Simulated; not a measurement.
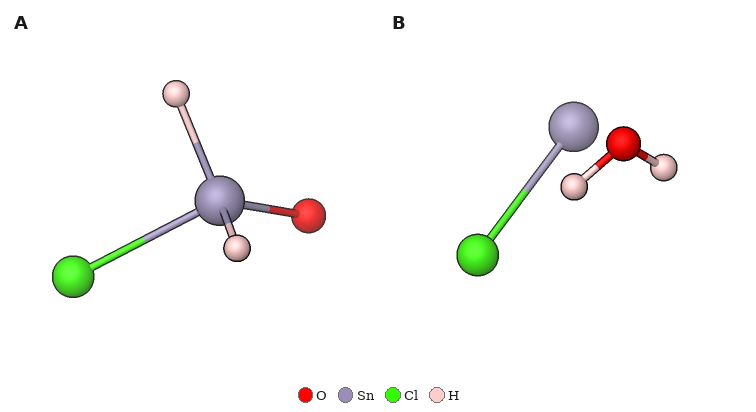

2 stationary structures of one formula. The species has charge −1 and is a spin singlet. Geometries: PBE-D4/def2-SVPD. Electronic energies: PBE-D4/def2-SVPD, without zero-point energy. No frequency run is at hand to confirm each as a minimum.

Rank them by energy, lowest first.

B is lowest (C1); A lies 1.0 kcal/mol above it (Cs).

Cost: of two timed runs behind this (inputs of 5 atoms), the shorter took 10 s of wall time and the longer 27 s, on 2 threads of Arm Neoverse V2. The hosts were shared, and the program was a development build.
